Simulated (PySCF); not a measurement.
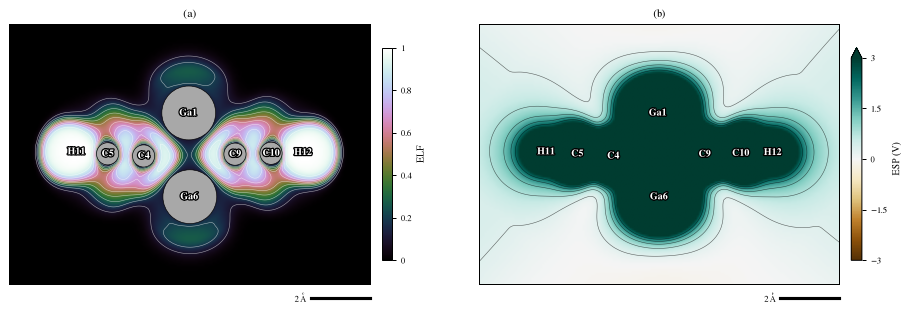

C₄H₆Ga₂. (a) electron localisation function; (b) electrostatic potential on the plane of atoms C5, C4 and Ga6. Grey discs cover the atomic cores in the ELF map.

Geometry: PBE0-D3(BJ)/def2-SVP.

Theory: PySCF 2.14.0, wB97X-D/def2-SVPD, SCF density, gas phase.

```xyz
12

Ga   -1.0540   -0.0630   -0.9134
H    -1.7743    1.2986   -1.1527
H    -1.2951   -1.4722   -1.5346
C     1.0210    0.3268   -1.1315
C     1.7286    0.5665   -2.1046
Ga    1.1022    0.0591    0.9472
H     1.3460    1.4652    1.5771
H     1.8380   -1.2936    1.1959
C    -0.9601   -0.3337    1.1745
C    -1.7460   -0.5944    2.0798
H     2.3461    0.7801   -2.9616
H    -2.4370   -0.8221    2.8748
```

**Describe what can be read from this map.**

The plane passes through Ga, C and H nuclei.
C–C (1.23 Å): the ELF peaks at about 0.85 between the atoms: a short, multiple covalent bond.
C–Ga (2.10 Å): the ELF peaks at about 0.90 in the valence shell of C, 0.7 Å from its nucleus, and is about 0.40 at the midpoint.
C–H (1.08 Å): the ELF climbs to about 1 towards the hydrogen, as it does in any bond to H: an ordinary covalent bond to hydrogen.
The potential has no marked negative region in this plane.

The TDDFT wB97X-D/def2-SVPD run behind this (12 atoms in its input) took 4.4 min of wall time on one thread of Arm Neoverse V1, with a peak memory of 1.2 GiB. The host was shared with other jobs, which can slow a run.
